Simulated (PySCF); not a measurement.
Atomic calculation, with input and output: Kr²⁺

Kr²⁺, configuration 1s2 2s2 2p6 3s2 3p6 3d10 4s2 4p3 4d1, multiplicity 5. Computed at this level: unrestricted revPBE, def2-QZVPPD, non-relativistic, point nucleus (PySCF).

### Input
```python
from pyscf import gto, scf, dft, mp, cc
import basis_set_exchange as bse
mol = gto.M(atom="Kr 0 0 0", charge=2, spin=4, symmetry="D2h",
            basis=gto.basis.parse(bse.get_basis("def2-QZVPPD", elements=["Kr"], fmt="nwchem")))
mf = dft.UKS(mol, xc="PBE_R,PBE")
mf.irrep_nelec = {'Ag': (6, 6), 'B1g': (2, 1), 'B2g': (1, 1), 'B3g': (1, 1), 'B1u': (3, 2), 'B2u': (3, 2), 'B3u': (3, 2)}
mf.kernel()
```

The script is an equivalent of what the driver set up; the driver started from orbitals of its own, so the log can be shorter than this script's would be, and it computed the properties (radii, ⟨L²⟩, response) afterwards. It held the occupations shell by shell, which the script's counts by irreducible representation don't always enforce.

### The program's output (extracts)
```
damping factor = 0
level_shift factor = 0
DIIS = <class 'pyscf.scf.diis.CDIIS'>
diis_start_cycle = 1
diis_space = 10
diis_damp = 0
SCF conv_tol = 1e-09
SCF conv_tol_grad = None
number electrons alpha = 19  beta = 15
XC functionals = PBE_R,PBE
    Y. Zhang and W. Yang.,  Phys. Rev. Lett. 80, 890 (1998)
    J. P. Perdew, K. Burke, and M. Ernzerhof.,  Phys. Rev. Lett. 77, 3865 (1996)
    J. P. Perdew, K. Burke, and M. Ernzerhof.,  Phys. Rev. Lett. 78, 1396 (1997)
cycle= 1 E= -2751.57888410219  delta_E= -0.0146  |g|= 0.111  |ddm|= 0.175
cycle= 2 E= -2751.5790869072  delta_E= -0.000203  |g|= 0.0891  |ddm|= 0.0388
cycle= 3 E= -2751.57960541328  delta_E= -0.000519  |g|= 0.00407  |ddm|= 0.0197
cycle= 4 E= -2751.57960774154  delta_E= -2.33e-06  |g|= 0.000341  |ddm|= 0.00266
cycle= 5 E= -2751.57960777076  delta_E= -2.92e-08  |g|= 1.13e-05  |ddm|= 0.000318
cycle= 6 E= -2751.5796077708  delta_E= -4.09e-11  |g|= 1.07e-06  |ddm|= 1e-05
converged SCF energy = -2751.5796077708  <S^2> = 6.0005098  2S+1 = 5.0002039
```

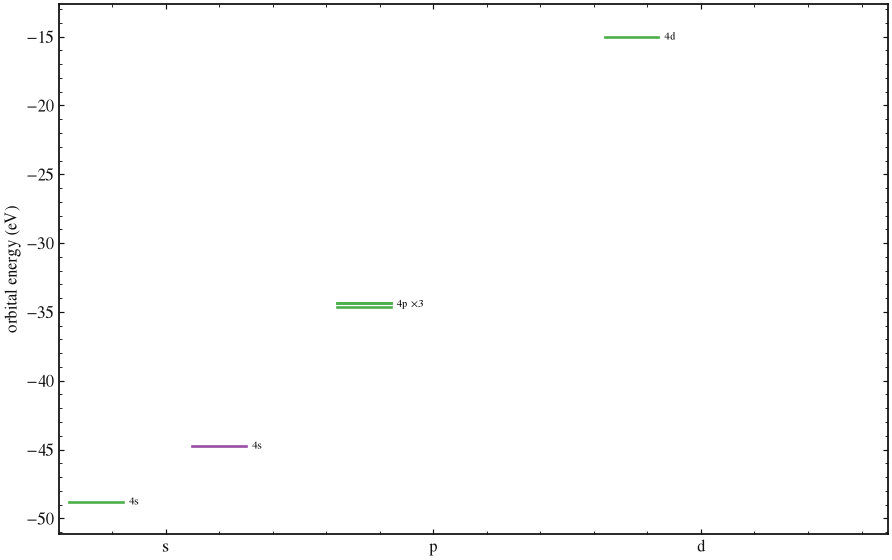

Figure 1. Orbital energies of the mean field, from the top down to −48.8 eV, by angular momentum, α spin at the left of each column and β at the right; ×n counts the orbitals under one label. Empty levels that the record names by l alone aren't drawn. The highest filled orbital is 4d α at −15.0 eV, the lowest empty one p β at −30.8 eV.

### Summary

- outcome: converged
- total energy: −2751.5796 hartree
- kinetic energy: 2747.4903 hartree
- ⟨S²⟩: 6.001
- ⟨L²⟩: 6.01
- SCF iterations: 6
- hardware: 1 CPU thread, shared host
- CPU time: 1.6 s (integrals apart)

### Notes

This is not the ground configuration of the species.
